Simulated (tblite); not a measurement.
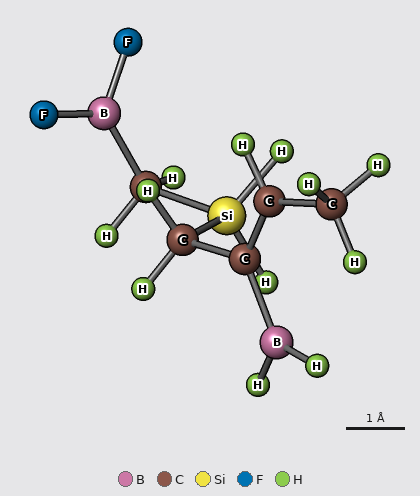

Fig. 1: The input geometry (ball-and-stick view, seen at a tilt). Bond lengths as drawn: B–C 1.54 to 1.55 Å, B–F 1.32 Å, B–H 1.17 Å, C–C 1.35 to 1.51 Å, C–H 1.08 to 1.09 Å, C–Si 1.90 to 1.93 Å and H–Si 1.47 Å.

# C5H12B2F2Si: frequency calculation

The run: frequency calculation of C5H12B2F2Si. Method and program: GFN2-xTB harmonic vibrations, gas phase (tblite 0.8.0).

It belongs to a series of runs on one base structure; here: SiH2 inserted into a C-C bond.

### Input
```
{"job": {"kind": "ir", "xc": "GFN2-xTB", "basis": "xTB"}, "charge": 0, "multiplicity": 1}
B      1.882426    -0.577643     1.674168
C      1.269580     0.166125     0.472749
C      1.920454     0.476196    -0.663651
C      3.330972     0.168789    -1.021235
C     -0.188742     0.548170     0.563844
Si    -1.303915    -0.911479     0.070681
C     -3.149703    -0.360244     0.118597
B     -3.390790     0.768747    -0.909056
F     -3.692448     0.543702    -2.178755
F     -3.227760     2.054712    -0.634609
H      3.031361    -0.763781     1.777448
H      1.178540    -0.944875     2.534028
H      1.378298     0.997730    -1.448916
H      3.864541    -0.303049    -0.204391
H      3.848130     1.084972    -1.307736
H      3.351784    -0.496245    -1.885731
H     -0.421456     0.860842     1.582444
H     -0.403553     1.397983    -0.089556
H     -1.197178    -2.040611     1.003599
H     -0.966145    -1.368447    -1.284723
H     -3.746194    -1.239994    -0.104079
H     -3.378612    -0.042217     1.132464
```

The first line tells a small driver script what to run in tblite; the rest is the geometry in Å.

Machine: 1 CPU thread, shared host.

Command:
```bash
OMP_NUM_THREADS=1 python <driver script> task.json out
```

### Output
```
mode    cm-1     km/mol
  1      16.7      1.21
  2      25.7      1.20
  3      43.9      0.56
  4      54.9      0.29
  5      93.3      1.28
  6     102.5      0.95
  7     107.7      0.52
  8     154.2      1.41
  9     176.3      3.25
 10     232.5      2.26
 11     297.6      1.37
 12     304.0      1.28
 13     360.3      4.21
 14     410.6     12.34
 15     422.9     30.63
 16     447.7      8.86
 17     509.3      2.96
 18     528.4     30.58
 19     574.9      3.72
 20     655.0     25.91
 21     710.5    268.69
 22     729.4     23.15
 23     773.2    182.85
 24     780.7    200.32
 25     790.6     90.18
 26     811.3     49.10
 27     813.1     16.34
 28     823.0     36.52
 29     847.2     54.64
 30     861.5    109.91
 31    1004.7     24.56
 32    1010.1     49.67
 33    1023.8      1.98
 34    1090.9     23.92
 35    1108.3    152.78
 36    1134.1     50.07
 37    1175.5     23.77
 38    1208.4     63.93
 39    1238.9     49.24
 40    1251.9    354.08
 41    1270.3    500.39
 42    1350.5     27.64
 43    1394.7      7.75
 44    1452.4     14.23
 45    1459.7      5.45
 46    1465.4      5.89
 47    1472.7     19.75
 48    1639.9     80.34
 49    2215.6    372.05
 50    2229.9    168.21
 51    2639.8    128.61
 52    2665.0    145.17
 53    2951.0     27.71
 54    2981.3     26.32
 55    2985.4     22.07
 56    2994.2     47.09
 57    3005.4     31.19
 58    3020.7     19.62
 59    3033.1     17.68
 60    3086.1     21.25
```

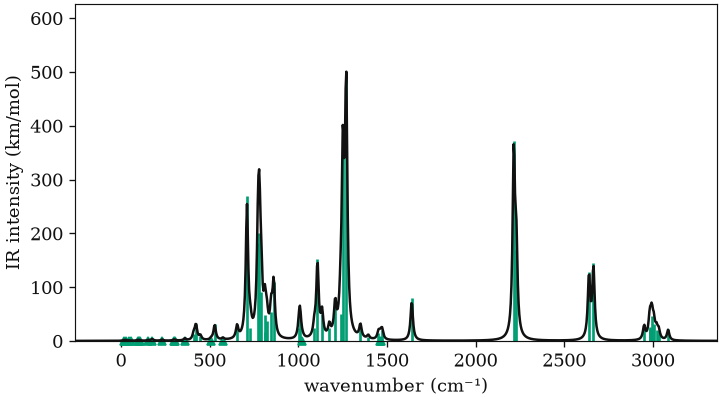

Fig. 2: Harmonic infrared spectrum, unscaled: sticks (degenerate modes added up, dark ones marked on the axis) with a Lorentzian envelope of 16 cm⁻¹ full width, scaled to the tallest stick. 60 modes from 17 to 3086 cm⁻¹, none imaginary. The strongest line is at 1270 cm⁻¹ (500 km/mol).

### Key numbers

```tsv
quantity	value
outcome	converged
total energy	−831.2847 eV
zero-point energy	100.0970 kcal/mol
wall time	0.89 s
peak memory	0.18 GiB
```

Hardware: one thread of Arm Neoverse V2. The machine was shared with other jobs.
